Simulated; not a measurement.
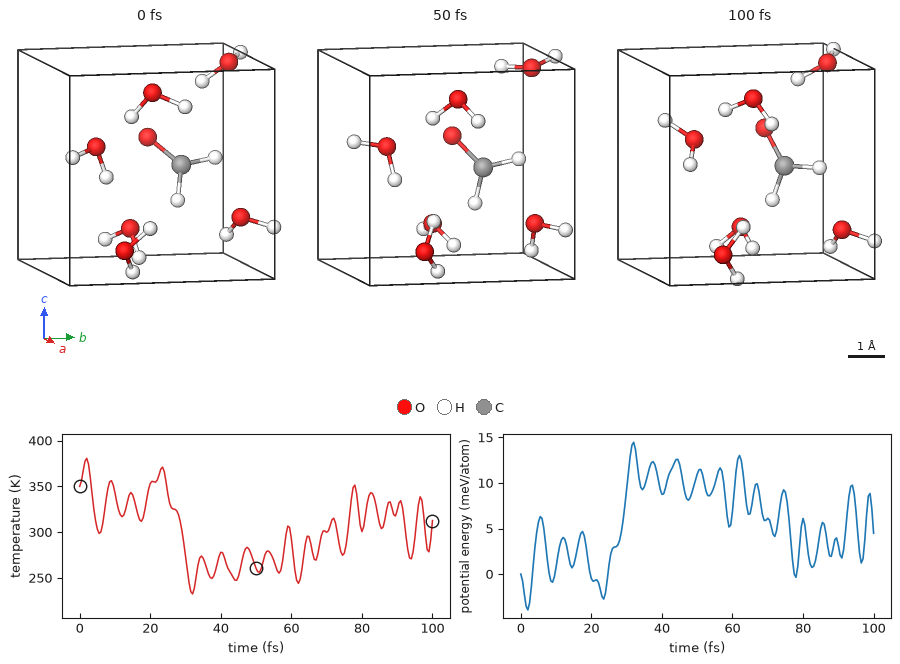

First-principles dynamics of a periodic cell with 6 H2O + 1 H2CO at 1.057 g/cm³, 100 fs long. It starts from the last geometry of an earlier run, with fresh velocities. Frames and the history of the run. A ball-and-stick model of the simulation cell, seen slightly off an axis. Atoms that leave the cell re-enter on the other side.

Computed with an electronic-structure code, DFT PBE, scalar-relativistic, plane waves, PAW. Run with plane-wave cutoff 250 eV; k-point mesh 1 × 1 × 1; Fermi-Dirac smearing 0.05 eV; low-accuracy preset; constant energy (NVE); velocities drawn for 350 K; time step 0.5 fs.

> Describe the run.

Over the second half the temperature averages 297 K (spread ±27 K). The potential energy still changes at the end, so equilibrium isn't shown. The potential energy in the second half lies on average 6.4 meV per atom above the first frame. In the second half of the run the atoms are, in the root-mean-square, this far from where they began (common drift taken out): H 0.57 Å, O 0.28 Å, C 0.11 Å. The heavy atoms stay within a fraction of a molecule's size of their starting places; so short a run doesn't tell a liquid from a solid. The plane-wave cutoff is below what these potentials need, so energies and forces are off.

Limits of the set-up: the cutoff lies below the recommended one; the program's low-accuracy preset was used; the periodic images lie only 6.0 Å apart, so the values are limited by the cell's size.

The run took 2 min on 1 thread of Intel(R) Xeon(R) Platinum 8259CL CPU @ 2.50GHz (Skylake/Cascade Lake), with other jobs on the host, peak memory 0.35 GiB.
